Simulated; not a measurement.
# Si: single-point calculation

- system: Si (slab, 8 atoms in the cell)
- method: DFT, PBE, all-electron LAPW, no spin polarisation

The run did not end well.

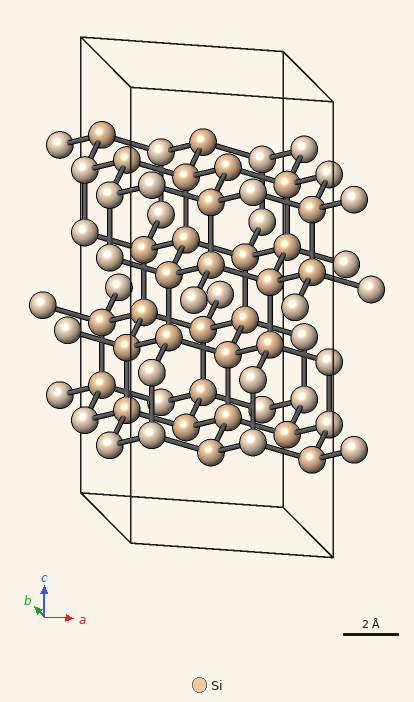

The structure (ball-and-stick view of the 2 × 2 repeat of the cell, with the vacuum cut short, seen slightly off an axis; neighbours outside the cell are drawn fainter). Near neighbours in the crystal (not all of them lie inside the picture): Si has 3 Si at 2.37 Å; Si has 4 Si at 2.37 Å.

**The input**
```yaml
crystal:
  lattice:
    - [3.8685410222, 0.0, 0.0]
    - [-1.9342705111, 3.3502548008, 0.0]
    - [0.0, 0.0, 26.2656]
  atoms:
    - { symbol: Si, position: [0.833333333, 0.166666667, 0.3045806269] }
    - { symbol: Si, position: [0.166666667, 0.833333333, 0.3346451454] }
    - { symbol: Si, position: [0.166666667, 0.833333333, 0.4248387023] }
    - { symbol: Si, position: [0.5, 0.5, 0.4549032215] }
    - { symbol: Si, position: [0.5, 0.5, 0.5450967785] }
    - { symbol: Si, position: [0.833333333, 0.166666667, 0.5751612977] }
    - { symbol: Si, position: [0.833333333, 0.166666667, 0.6653548546] }
    - { symbol: Si, position: [0.166666667, 0.833333333, 0.6954193731] }
kpoints:
  mp_grid: { grid: [9, 9, 1] }
scf:
  occupations: { method: fermi_dirac, width: 0.02 }
  max_iter: 5
hamiltonian:
  xc: pbe
  pseudopotentials: { kind: all_electron, lapw: { basis_error: 0.001 } }
output:
  forces: true
  stress: true
  eigenvalues: true
  populations: true
efield:
  axis: 3
  amplitude: 0
  dipole_correction: true
```

Launch command:
```bash
dft run input.yaml --threads 3 --pin off --max-ram 8192MiB --backend cpu --events-out ev --progress --plain --runs-dir out
```

**Output**
```
Si: projections on atomic orbitals take those of the free atom 1s2 2s2 2p6 3s2 3p2, of charge +0.00 (hamiltonian.pseudopotentials.projection_atoms)
LAPW: plane waves up to 7.502 Å⁻¹, error target 1.0e-3 eV per atom; small_component_spin mean_spin; Si in spheres of 1.184 Å, 12 of its electrons in bands, Dirac shells [] (how accurate: hamiltonian.pseudopotentials.lapw.basis_error, Limitations)
Engine: dft, aarch64-unknown-linux-gnu
Pseudopotentials: kind: all_electron
Pseudopotential: Si, LAPW, valence charge 12, lapw/all_electron/scalar/gaussian/Si, Koelling and Harmon's equation, gaussian nucleus
Functional definition: PBE
  parameter kappa = 0.804
  parameter beta = 0.06672455060314922
  exchange = pbe_x(kappa = kappa, mu = beta*pi^2/3)
  correlation = pbe_c(beta = beta)
Crystal: 8 atoms, lattice volume = 340.418 Å³
Basis set: ecut = 214.43596687087182 eV, 2427 PW (Γ), exchange–correlation at level 2
Bands: 58, of which v1, the nominal top of the filled ones, is band 48 counted from 1 (47 counted from 0)
Symmetry: 6 space group operations
k-points: 12 of 81 (time reversal used)
Non-local potential: Si, projectors of the file, none
Initial density: superposition of atomic densities (neutral atoms: chi_scale 0, normalization atom)
Initial wavefunctions: plane waves of lowest kinetic energy (no species holds an atomic orbital)
Functional: x = pbe(κ = 0.804, μ = 0.2195149727645171), c = pbe(β = 0.06672455060314922)
iter 1 solved again at ethr=3.72e-3 eV; its pass at ethr=1.00e-1 eV (dr2=3.57e0 eV) is discarded
SCF iter   1: F=—  HF=-63136.277425 eV  |F-HF|=—  |Δ(HF+E_count)|=         —  Δρ=2.69e-2  dr2=3.58e0  ethr=3.72e-3  p=0.000 e·Å  D=8.27e-15 V/Å  ΔV_dip=-0.00 eV  dr2_dipole=3.12e-26  V_vac-E_F(+/−)=6.27/6.27 eV  ⟨swp⟩=2.8  Hψ=5024  notcnv=0
efield: sawtooth ramp at fractional position 0.9500 (placed from the atoms, in the widest stretch of the axis that holds none; the zero of the levels goes with the place), width 0.1000; the density the first Hamiltonian is built on has a dipole p = 0.000 e·Å; the dipole correction subtracts the counter field D = 9.42e-14 V/Å, which shifts the + side's vacuum level by -0.00 eV against the − side's; the planar-averaged density in the ramp window peaks in size at 1.8e-6 e/Å³
preconditioner: auto → LDOS  [metal: Δε(μ)=0.020 eV  Ē_g=7.951 eV  σ=0.020 eV  W_gap=0.24  n_scr=72 (ndim 8)  ℏωp=11.4 eV  f_vac=0.478  D(μ)=11.33/eV (n_scr^D=98)  β→1.0]
SCF iter   2: F=—  HF=-63135.620737 eV  |F-HF|=—  |Δ(HF+E_count)|=   6.57e-1  Δρ=8.47e-3  dr2=1.33e0  ethr=3.72e-3  p=0.000 e·Å  D=1.76e-9 V/Å  ΔV_dip=-0.00 eV  dr2_dipole=3.30e-14  V_vac-E_F(+/−)=5.69/5.69 eV  ⟨swp⟩=3.0  Hψ=2036  notcnv=0
SCF iter   3: F=—  HF=-63135.573534 eV  |F-HF|=—  |Δ(HF+E_count)|=   4.72e-2  Δρ=4.10e-3  dr2=5.42e-1  ethr=1.39e-3  p=0.000 e·Å  D=5.28e-10 V/Å  ΔV_dip=-0.00 eV  dr2_dipole=3.92e-16  V_vac-E_F(+/−)=5.47/5.47 eV  ⟨swp⟩=2.0  Hψ=1942  notcnv=0
SCF iter   4: F=—  HF=-63135.555087 eV  |F-HF|=—  |Δ(HF+E_count)|=   1.84e-2  Δρ=2.64e-3  dr2=2.26e-1  ethr=5.65e-4  p=0.000 e·Å  D=1.19e-8 V/Å  ΔV_dip=-0.00 eV  dr2_dipole=4.02e-16  V_vac-E_F(+/−)=5.12/5.12 eV  ⟨swp⟩=3.1  Hψ=2049  notcnv=0
SCF iter   5: F=—  HF=-63135.533508 eV  |F-HF|=—  |Δ(HF+E_count)|=         —  Δρ=1.26e-3  dr2=5.07e-2  ethr=2.35e-4  p=-0.000 e·Å  D=-1.18e-7 V/Å  ΔV_dip=0.00 eV  dr2_dipole=1.04e-12  V_vac-E_F(+/−)=4.89/4.89 eV  ⟨swp⟩=3.0  Hψ=2041  notcnv=0
```

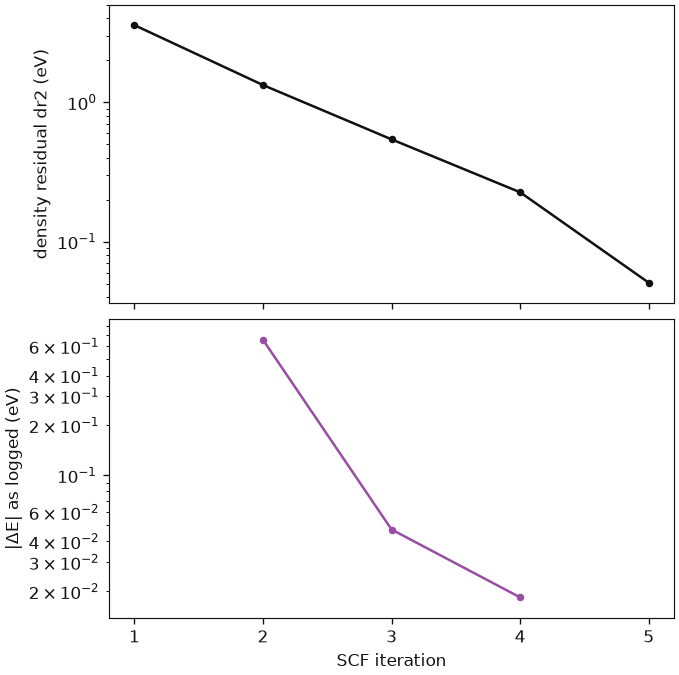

Convergence of the self-consistent field: density residual dr2 and size of the energy change against the SCF iteration. The residual is still falling at the last step (down to 0.05), so the run was stopped before it got there.

```
the basis was enlarged: its passes take 1.3 MiB over the memory plan, 3 of 3 planned eigensolver slots
Error: did not converge after 5 iterations: dr2 = 5.07e-2 (threshold 1.00e-7), under the density mixer `msr1`, which `scf.mixing.algorithm: auto` chose by the deck's other keys (type `scf.mixing.algorithm: msr1` to keep it); raise `scf.max_iter`, which need not help a stalled SCF, or adjust the mixing (`scf.mixing`) or, under a smearing, its width (`scf.occupations.width`, in either direction: another width is another result); this SCF holds its density and magnetisation to the symmetry operations that it keeps, and cannot end on a state that breaks one of them: if the state sought breaks one, re-run with `crystal.symmetry.detect: false`, without `crystal.symmetry.time_reversal: true`, on a non-collinear deck whose state breaks time reversal, with `crystal.symmetry.time_reversal: false` beside it (there exact exchange or a DFT+U term alone can polarise the run; a magnetic state wants starting moments), where the deck allows it (that run may end on another state, and need not converge either) — the other mixer that `auto` picks from is left to try (`scf.mixing.algorithm: broyden`); it can need more iterations, either can converge an SCF that the other leaves open, and the two can end on different states; the input reference at `scf.mixing.algorithm` says more, and from which start to try it
```

**What the run reported**

- outcome: not converged
- hardware: 3 threads of Arm Neoverse V1, 24 GiB of memory available, shared host
- wall time: 16 s (CPU time 46 s)
- peak memory: 0.62 GiB

This input holds a deliberate fault: too few SCF iterations. The cap is below what the field needs. The run did not converge: “did not converge after 5 iterations: dr2 = 5.07e-2 (threshold 1.00e-7), under the density mixer `msr1`, which `scf.mixing.algorithm: auto` chose by the deck's other keys (type `scf.mixing.algorithm: msr1` to keep it) …” Its last values are not results.
